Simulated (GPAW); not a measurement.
# Near-edge structure at the Sc K edge of ScHg (Pm-3m), part 2 of 3

What does one-electron theory with a core hole give for the Sc K edge of ScHg (Pm-3m)?

GPAW 26.7.0; X-ray absorption from dipole matrix elements to empty bands, plane-wave PAW LDA.

So far. Step 2 (Ground state of the crystal): The mesh shows no gap, so the system is treated as a metal and the core electron is put at the Fermi level (neutral cell). Step 3 (Spectrum without a core hole, Sc atom 2): Main maxima below 30 eV (height): 4.1 eV (0.64), 7.5 eV (0.87), 12.9 eV (2.15) and 18.0 eV (1.03). A K edge sees empty p states. The weak features of the first eV are p character mixed into the empty d bands; the main 4p edge lies above them.

## 5. Spectrum with XCH, Sc atom 2

The holes are 6.0 Å apart. In GPAW the data set carries the hole's charge, so charge=0 means a charged cell and charge=-1 a neutral one. The excited electron is kept in the cell, where it fills the lowest empty states and screens the hole. After the field has converged, empty bands are computed with the density fixed and the dipole matrix elements are summed.

Contents of xas.py:

```python
import numpy as np
from ase import Atoms
from ase.parallel import parprint, paropen
from gpaw import GPAW, PW, FermiDirac, Mixer, MixerDif, setup_paths
from gpaw.test import gen
setup_paths.insert(0, '.')
gen('Sc', name='fch1s', xcname='LDA', corehole=(1, 0, 1), write_xml=True)
from gpaw.mpi import world
world.barrier()

atoms = Atoms('Hg4Sc4',
    cell=[[3.48, 3.48, 3.48],
     [-3.48, 3.48, -3.48],
     [-3.48, -3.48, 3.48]],
    scaled_positions=[[0, 0, 0],
     [0, 0.5, 0.5],
     [0.5, 0, 0.5],
     [0.5, 0.5, 0],
     [0.5, 0, 0],
     [0.5, 0.5, 0.5],
     [0, 0, 0.5],
     [0, 0.5, 0]],
    pbc=True)
atoms.calc = calc = GPAW(legacy_gpaw=True, mode=PW(430, force_complex_dtype=True), xc='LDA', setups={4: 'fch1s'},
    kpts={'size': (5, 5, 5), 'gamma': True}, occupations=FermiDirac(0.1),
    charge=-1, mixer=Mixer(0.1, 5, 50), maxiter=150,
    convergence={'density': 0.0001, 'eigenstates': 1e-6}, txt='scf.txt')
energy = atoms.get_potential_energy() + calc.get_reference_energy()
ef = calc.get_fermi_level()
out = dict(energy=energy, fermi=ef, forces=atoms.get_forces().tolist())
parprint(f'all-electron energy {energy:.4f} eV, Fermi level {ef:.4f} eV')
ev = np.array([[calc.get_eigenvalues(k, s) for k in range(len(calc.get_ibz_k_points()))] for s in range(calc.get_number_of_spins())])
out['homo'], out['lumo'], out['counts'] = ev[ev < ef].max(), ev[ev > ef].min(), sorted(set((ev < ef).sum((0, 2)).tolist()))
out['filled'] = (ev[:, 0] < ef).sum(1).tolist()

from ase.units import Ha
from gpaw.xas import dipole_matrix_elements
nb = int(calc.get_number_of_electrons() / 2) + 123
top, nb = nb, nb + 8 + nb // 12
nscf = calc.fixed_density(kpts={'size': (5, 5, 5), 'gamma': True}, nbands=nb,
    convergence={'bands': top, 'eigenstates': 5e-3}, maxiter=60, txt='nscf.txt')
cell = atoms.cell.array
ops = [cell.T @ U.T @ np.linalg.inv(cell.T) for U in nscf.wfs.kd.symmetry.op_scc]
E = np.arange(-6, 34, 0.1)
fwhm = np.interp(E, [4, 25], [0.9, 3.5])
Y, X, zero, highest = 0, 0, 1e9, 1e9
for spin in range(nscf.get_number_of_spins()):
    wfs = nscf.wfs
    mine = wfs.bd.get_slice()  # this rank's bands
    A = dipole_matrix_elements(wfs.setups[4])
    eps = np.zeros((wfs.kd.nibzkpts, nb))
    d = np.zeros((3, A.shape[1], wfs.kd.nibzkpts, nb), complex)
    for kpt in wfs.kpt_u:
        if kpt.s == spin and 4 in kpt.P_ani:
            eps[kpt.k, mine] = kpt.eps_n * Ha
            d[:, :, kpt.k, mine] = (kpt.weight * wfs.nspins / 2) ** 0.5 * np.inner(A, kpt.P_ani[4])
    world.sum(eps)
    world.sum(d)
    T = np.einsum('amkn,bmkn->abkn', d, d.conj()).real
    T = sum(np.einsum('ai,ijkn,bj->abkn', R, T, R) for R in ops) / len(ops)
    empty = eps > ef
    zero, highest = min(zero, eps[empty].min()), min(highest, eps[:, top - 1].min())
    lines = [(eps, T, empty)] if spin == 0 else lines + [(eps, T, empty)]
for eps, T, empty in lines:
    f = np.einsum('aakn->akn', T).reshape(3, -1)
    x = eps.ravel() - zero
    w = np.interp(x, E, fwhm) / 2.35482
    g = np.exp(-0.5 * ((E[:, None] - x) / w) ** 2) / (w * (2 * np.pi) ** 0.5)
    Y = Y + (f * empty.ravel()) @ g.T
    X = X + (f * ~empty.ravel()) @ g.T
out.update(E=E.round(2).tolist(), xas=Y.tolist(), xes=X.tolist(), zero=zero, valid=highest - zero, nk=len(eps), nb=nb)
for i in range(0, len(E), 10):
    parprint(f'{E[i]:7.2f}', *(f'{v:10.3e}' for v in Y[:, i]))
import json
with paropen('out.json', 'w') as f:
    json.dump(out, f)
```

Started as:

```
> OMP_NUM_THREADS=1 mpirun -n 4 gpaw python xas.py
```

Numbers of over 12 decimals in the logs are rounded to 6 here.

What it wrote:

```text
Input parameters:
  charge: -1
  convergence: {density: 0.0001,
                eigenstates: 1e-06}
  kpts: {gamma: True,
         size: (5, 5, 5)}
  maxiter: 150
  mixer: {backend: pulay,
          beta: 0.1,
          method: separate,
          nmaxold: 5,
          weight: 50}
  mode: {ecut: 430.0,
         force_complex_dtype: True,
         name: pw}
  occupations: {fixmagmom: False,
                name: fermi-dirac,
                width: 0.1}
  setups: {4: fch1s}

Initialize ...

[... PAW data sets ...]

Reference energy: -2209920.814357  # eV

Spin-paired calculation

[... convergence settings ...]
Symmetries present (total): 12
  [... symmetry matrices ...]

125 k-points: 5 x 5 x 5 Monkhorst-Pack grid
19 k-points in the irreducible part of the Brillouin zone
       k-points in crystal coordinates                weights
   0:     0.00000000    0.00000000    0.00000000          1/125
   1:     0.00000000    0.20000000    0.00000000          6/125
   2:     0.00000000    0.40000000   -0.20000000          6/125
   3:     0.00000000    0.40000000    0.00000000          6/125
   4:     0.00000000    0.40000000    0.40000000          6/125
   5:     0.20000000   -0.40000000   -0.40000000          2/125
   6:     0.20000000    0.00000000    0.00000000          6/125
   7:     0.20000000    0.20000000   -0.20000000          6/125
   8:     0.20000000    0.20000000    0.00000000         12/125
   9:     0.20000000    0.40000000   -0.20000000         12/125
          ...
  18:     0.40000000    0.40000000    0.40000000          6/125

Wave functions: Plane wave expansion
  Cutoff energy: 430.000 eV
  Number of coefficients (min, max): 3400, 3463
  Pulay-stress correction: 0.000000 eV/Ang^3 (de/decut=0.000000)
  Using FFTW library
  Wavefunction extrapolation:
    Improved wavefunction reuse through dual PAW basis

Occupation numbers: Fermi-Dirac:
  width: 0.1000  # eV

Eigensolver
   Davidson(niter=2)

Densities:
  Coarse grid: 30*30*30 grid
  Fine grid: 60*60*60 grid
  Total Charge: 0.000000

Density mixing:
  Method: separate
  Backend: pulay
  Linear mixing parameter: 0.1
  old densities: 5
  Width of damping distribution: 1.1
  Damping of long wavelength oscillations: 50

[... Hamiltonian set-up ...]
Number of atoms: 8
Number of atomic orbitals: 100
Number of bands in calculation: 75
Number of valence electrons: 117
Bands to converge: occupied

... initialized

Initializing position-dependent things.

Density initialized from atomic densities
Creating initial wave functions:
  75 bands from LCAO basis set

                 Hg
              Sc       Sc
                   Hg
            Sc
        Hg       Hg
              Sc

Atomic positions and initial magnetic moments

Positions:
   0 Hg     0.000000    0.000000    0.000000    ( 0.0000,  0.0000,  0.0000)
   1 Hg    -3.480000    0.000000    0.000000    ( 0.0000,  0.0000,  0.0000)
   2 Hg     0.000000    0.000000    3.480000    ( 0.0000,  0.0000,  0.0000)
   3 Hg     0.000000    3.480000    0.000000    ( 0.0000,  0.0000,  0.0000)
   4 Sc     1.740000    1.740000    1.740000    ( 0.0000,  0.0000,  0.0000)
   5 Sc    -1.740000    1.740000    1.740000    ( 0.0000,  0.0000,  0.0000)
   6 Sc    -1.740000   -1.740000    1.740000    ( 0.0000,  0.0000,  0.0000)
   7 Sc    -1.740000    1.740000   -1.740000    ( 0.0000,  0.0000,  0.0000)

Unit cell:
           periodic     x           y           z      points  spacing
  1. axis:    yes    3.480000    3.480000    3.480000    30     0.1640
  2. axis:    yes   -3.480000    3.480000   -3.480000    30     0.1640
  3. axis:    yes   -3.480000   -3.480000    3.480000    30     0.1640

  Lengths:   6.027537   6.027537   6.027537
  Angles:  109.471221 109.471221 109.471221

Effective grid spacing dv^(1/3) = 0.1841

iter:   1   -80.284796
iter:   2   -51.449825   +0.01  -1.13
iter:   3   -46.643579   -0.82  -1.31
iter:   4   -44.763315   -1.19  -1.43
iter:   5   -47.747786   -1.31  -1.56
iter:   6   -44.026923   -0.79  -1.42
iter:   7   -46.500057   -1.07  -1.80
iter:   8   -44.199662   -1.80  -1.40
[...]
iter:  14   -43.845330   -2.14  -2.19
iter:  15   -43.890849c  -2.13  -2.26
iter:  16   -43.826693   -1.93  -2.18
iter:  17   -43.814919   -2.75  -2.69
iter:  18   -43.811111c  -2.93  -2.59
iter:  19   -43.807616c  -3.85  -3.03
iter:  20   -43.809551c  -3.85  -3.11
iter:  21   -43.806506c  -3.97  -2.98
iter:  22   -43.805987c  -4.31  -3.17
iter:  23   -43.805785c  -4.54  -3.43
iter:  24   -43.805924c  -5.19  -3.58
iter:  25   -43.805998c  -5.46  -3.67
iter:  26   -43.806105c  -5.55  -3.84
iter:  27   -43.806076c  -6.01c -4.04c

Converged after 27 iterations.

Dipole moment: (0.000000, 0.000000, 0.000000) |e|*Ang

Energy contributions relative to reference atoms: (reference = -2209920.814357)

Kinetic:        +41.996287
Potential:      -26.695623
External:        +0.000000
XC:             -51.513550
Entropy (-ST):   -0.357366
Local:           -7.414506
SIC:             +0.000000
--------------------------
Free energy:    -43.984758
Extrapolated:   -43.806076

Showing only first 2 kpts
 Kpt  Band  Eigenvalues  Occupancy
  0    56      6.75927    1.99971
  0    57      6.75927    1.99971
  0    58      7.75093    0.50167
  0    59      7.75093    0.50167

  1    56      6.93008    1.99837
  1    57      7.00977    1.99640
  1    58      7.74057    0.54162
[...]
Fermi level: 7.64152

No gap
No difference between direct/indirect transitions

Forces in eV/Ang:
  0 Hg    0.00000    0.00000   -0.00000
  1 Hg   -0.00000   -0.00000    0.00000
  2 Hg    0.00000    0.00000    0.00000
  3 Hg    0.00000   -0.00000   -0.00000
  4 Sc    0.00000    0.00000    0.00000
  5 Sc    0.00000    0.00000   -0.00000
  6 Sc   -0.00000    0.00000    0.00000
  7 Sc   -0.00000   -0.00000    0.00000
Scalar-relativistic atomic LDA calculation for Sc (Scandium, Z=21)
Core hole in 1s state (1s occupation: 1.0)
600 radial gridpoints.
|------------------------------------------------|
|------------------------------------------------|
[... the atom generator's iteration count ...]

Energy contributions:
-------------------------
Kinetic:     +599.923904
XC:           -31.351934
Potential:  -1165.237108
-------------------------
Total:       -596.665138

state      eigenvalue         ekin         rmax
-----------------------------------------------
1s^1.0 :  -170.075968   218.559873        0.047
2s^2.0 :   -19.622389    39.292564        0.276
2p^6.0 :   -16.820642    39.107669        0.221
3s^2.0 :    -2.695770     8.374742        0.880
3p^6.0 :    -1.901345     7.380150        0.895
3d^1.0 :    -0.610272     4.556744        0.924
4s^2.0 :    -0.439327     1.272882        2.638
4p^0.0 :    -0.291045     0.931272        3.098
-----------------------------------------------
(units: Bohr and Hartree)

Generating PAW setup
Kinetic energy of the core from tauc = 534.299129
Cutoffs:
rc(s)=2.320
rc(p)=2.420
rc(d)=2.260
rc(vbar)=2.260
rc(comp)=2.320
rc(nct)=2.420

Kinetic energy of the core states: 531.791014
Charge: 1.0
Core electrons: 9.0
Valence electrons: 11.0
Pseudo-core charge: 0.000001
Shape function alpha=1.858
Pseudo-electron charge 4.365555
state    eigenvalue         norm
--------------------------------
3s(2) :    -2.695770     0.374397
4s(2) :    -0.439327     0.979167
3p(6) :    -1.901345     0.210513
4p(0) :    -0.291045     0.976764
3d(1) :    -0.610272     0.395350
*d    :     0.389728
--------------------------------

Diagonalizing with gridspacing h=0.050

state   all-electron     PAW
-------------------------------
3s:      -2.695770    -2.696238
3p:      -1.901345    -1.902305
3d:      -0.610272    -0.610960
*f:                   -0.029235
-------------------------------
all-electron energy -2209964.6204 eV, Fermi level 7.6415 eV
[...]
31.00  7.662e-07  7.662e-07  7.662e-07
  32.00  7.670e-07  7.670e-07  7.670e-07
  33.00  7.748e-07  7.748e-07  7.748e-07
```

Run time: 80 s. Hardware: 4 MPI ranks of Intel Xeon 6975P-C (Granite Rapids), shared host; peak memory 0.4 GiB.

The Sc K spectrum, Sc atom 2, excited-electron core hole (neutral cell) (energy from the lowest empty level; intensity scaled to a mean of 1 over the first 20 eV):

```tsv
E (eV)	intensity
-2.0	0.00
-0.5	0.06
1.0	0.29
2.5	0.40
4.0	0.59
5.5	0.74
7.0	0.74
8.5	1.05
10.0	1.51
11.5	1.81
13.0	1.99
14.5	1.21
16.0	0.74
17.5	0.93
19.0	0.98
20.5	0.86
22.0	0.98
23.5	1.22
25.0	1.24
26.5	1.21
28.0	1.24
29.5	1.24
31.0	1.25
```

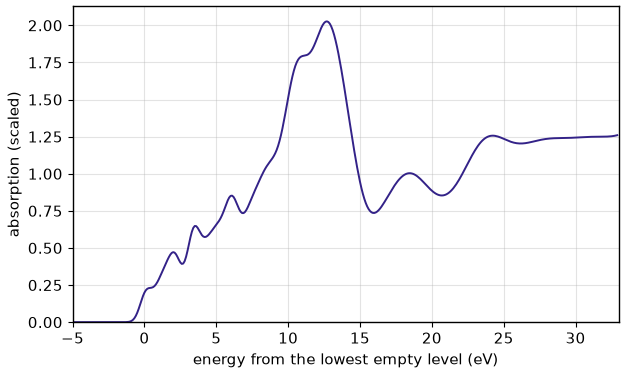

The Sc K edge, Sc atom 2, excited-electron core hole (neutral cell): main maxima at 12.7, 18.5 and 24.2 eV.

Main maxima below 30 eV (height): 2.0 eV (0.47), 3.5 eV (0.65), 6.1 eV (0.85), 12.7 eV (2.03), 18.5 eV (1.00) and 24.2 eV (1.26). 

The total-energy difference is 4493.93 eV. One term is added: -21.68 eV, since the hole is spin-paired here and a spin-polarised one costs that much less in the free atom (computed apart). The photon energy is then 4472.24 eV. The tabulated edge of the element is 4492 eV. The functional leaves an error in such absolute values: in the free atom LDA prices this hole 12.5 eV below PBE (computed apart), and PBE is itself good to a few eV.

## 6. Spectrum with FCH, Sc atom 2

The holes are 6.0 Å apart. In GPAW the data set carries the hole's charge, so charge=0 means a charged cell and charge=-1 a neutral one. The excited electron is left out and a uniform background balances the charge. After the field has converged, empty bands are computed with the density fixed and the dipole matrix elements are summed.

Changed against the first core-hole run: core hole to FCH.

Changes to xas.py since step 5:

```diff
@@ -25,3 +25,3 @@
     kpts={'size': (5, 5, 5), 'gamma': True}, occupations=FermiDirac(0.1),
-    charge=-1, mixer=Mixer(0.1, 5, 50), maxiter=150,
+    charge=0, mixer=Mixer(0.1, 5, 50), maxiter=150,
     convergence={'density': 0.0001, 'eigenstates': 1e-6}, txt='scf.txt')
```

What it wrote:

```text
Input parameters:
  convergence: {density: 0.0001,
                eigenstates: 1e-06}
  kpts: {gamma: True,
         size: (5, 5, 5)}
  maxiter: 150
  mixer: {backend: pulay,
          beta: 0.1,
          method: separate,
          nmaxold: 5,
          weight: 50}
  mode: {ecut: 430.0,
         force_complex_dtype: True,
         name: pw}
  occupations: {fixmagmom: False,
                name: fermi-dirac,
[...]
*d    :     0.389728
--------------------------------

Diagonalizing with gridspacing h=0.050

state   all-electron     PAW
-------------------------------
3s:      -2.695770    -2.696238
3p:      -1.901345    -1.902305
3d:      -0.610272    -0.610960
*f:                   -0.029235
-------------------------------
all-electron energy -2209972.1978 eV, Fermi level 7.5110 eV
[...]
32.00  7.661e-07  7.661e-07  7.661e-07
  33.00  7.721e-07  7.721e-07  7.721e-07
[key lines of the parts left out:]
Converged after 27 iterations.
Dipole moment: (0.000000, 0.000000, 0.000000) |e|*Ang
Free energy:    -51.560238
Fermi level: 7.51098
```

Run time: 79 s. Hardware: 4 MPI ranks; peak memory 0.4 GiB.

```tsv
E (eV)	first run	this run
-2.0	0.00	0.00
-1.0	0.00	0.01
0.0	0.20	0.32
1.0	0.29	0.28
2.0	0.47	0.43
3.0	0.48	0.47
4.0	0.59	0.60
5.0	0.66	0.64
6.0	0.85	0.84
7.0	0.74	0.75
8.0	0.96	0.93
9.0	1.12	1.09
10.0	1.51	1.40
11.0	1.79	1.77
12.0	1.91	1.87
13.0	1.99	2.02
14.0	1.53	1.63
15.0	0.95	1.05
16.0	0.74	0.75
17.0	0.86	0.83
18.0	0.99	0.97
19.0	0.98	1.00
20.0	0.89	0.91
21.0	0.86	0.86
22.0	0.98	0.95
23.0	1.16	1.12
24.0	1.25	1.24
25.0	1.24	1.25
26.0	1.20	1.21
27.0	1.22	1.22
28.0	1.24	1.24
29.0	1.24	1.24
30.0	1.24	1.24
31.0	1.25	1.24
32.0	1.25	1.25
```

The scaled spectrum changes by 4 % r.m.s. The highest intensity below 24 eV goes from 12.7 eV (2.03) to 12.9 eV (2.02).

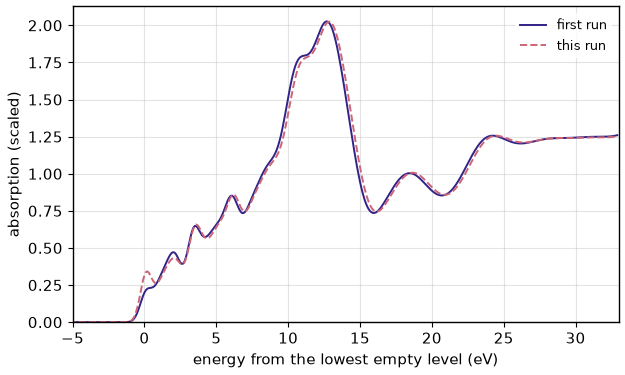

The effect of the change (core hole to FCH).

The photon energy of the zero moves by -0.05 eV.

## 7. Cell without a hole, the energy reference

The cell and mesh change for the next run, so it gets a reference energy of its own.

Contents of scf.py:

```python
import numpy as np
from ase import Atoms
from ase.parallel import parprint, paropen
from gpaw import GPAW, PW, FermiDirac, Mixer, MixerDif, setup_paths
from gpaw.test import gen
setup_paths.insert(0, '.')
gen('Sc', name='nch1s', xcname='LDA', corehole=(1, 0, 0), write_xml=True)
from gpaw.mpi import world
world.barrier()

atoms = Atoms('HgSc',
    cell=[[3.48, 0, 0],
     [0, 3.48, 0],
     [0, 0, 3.48]],
    scaled_positions=[[0, 0, 0],
     [0.5, 0.5, 0.5]],
    pbc=True)
atoms.calc = calc = GPAW(legacy_gpaw=True, mode=PW(430, force_complex_dtype=True), xc='LDA', setups={1: 'nch1s'},
    kpts={'size': (7, 7, 7), 'gamma': True}, occupations=FermiDirac(0.1),
    charge=0, mixer=Mixer(0.1, 5, 50), maxiter=150,
    convergence={'density': 0.0001, 'eigenstates': 1e-6}, txt='scf.txt')
energy = atoms.get_potential_energy() + calc.get_reference_energy()
ef = calc.get_fermi_level()
out = dict(energy=energy, fermi=ef, forces=atoms.get_forces().tolist())
parprint(f'all-electron energy {energy:.4f} eV, Fermi level {ef:.4f} eV')
ev = np.array([[calc.get_eigenvalues(k, s) for k in range(len(calc.get_ibz_k_points()))] for s in range(calc.get_number_of_spins())])
out['homo'], out['lumo'], out['counts'] = ev[ev < ef].max(), ev[ev > ef].min(), sorted(set((ev < ef).sum((0, 2)).tolist()))
out['filled'] = (ev[:, 0] < ef).sum(1).tolist()
import json
with paropen('out.json', 'w') as f:
    json.dump(out, f)
```

Started as:

```
> OMP_NUM_THREADS=1 mpirun -n 4 gpaw python scf.py
```

What it wrote:

```text
Input parameters:
  convergence: {density: 0.0001,
                eigenstates: 1e-06}
  kpts: {gamma: True,
         size: (7, 7, 7)}
  maxiter: 150
  mixer: {backend: pulay,
          beta: 0.1,
          method: separate,
          nmaxold: 5,
          weight: 50}
  mode: {ecut: 430.0,
         force_complex_dtype: True,
         name: pw}
  occupations: {fixmagmom: False,
                name: fermi-dirac,
[...]
4s(2) :    -0.157729     0.974367
3p(6) :    -1.233599     0.308068
4p(0) :    -0.055869     0.980668
3d(1) :    -0.125875     0.602148
*d    :     0.874125
--------------------------------

Diagonalizing with gridspacing h=0.050

state   all-electron     PAW
-------------------------------
3s:      -2.010394    -2.010857
3p:      -1.233599    -1.234662
3d:      -0.125875    -0.126424
*f:                    0.063053
-------------------------------
all-electron energy -553614.6447 eV, Fermi level 7.8220 eV
[key lines of the parts left out:]
Converged after 14 iterations.
Dipole moment: (0.000000, -0.000000, -0.000000) |e|*Ang
Free energy:     -8.087600
Fermi level: 7.82200
```

Run time: 4.3 s. Hardware: 4 MPI ranks; peak memory 0.17 GiB; 16 s of CPU time.

(Part 2 of 3 ends here.)

[Banner, clock and machine lines of the logs are left out without a mark of their own.]

[Logs are printed without paths, hosts, clocks, repeated set-up lines and the standing remarks that a program may print on its own settings, such as how far it seeks lower states.]

[Hosts, paths, dates, database ids (printed as entryN), source tags and the programs' standing remarks are cut or masked in the printed files.]

[Lists of maxima count a maximum above −3 eV only where it reaches 4 % of the highest in the window and stands out from its surroundings by 2 % of it (1.5 % where it reaches 55 %); shoulders and weaker maxima are passed over, and of the rest the first, up to two pre-edge ones and the few strongest are named.]
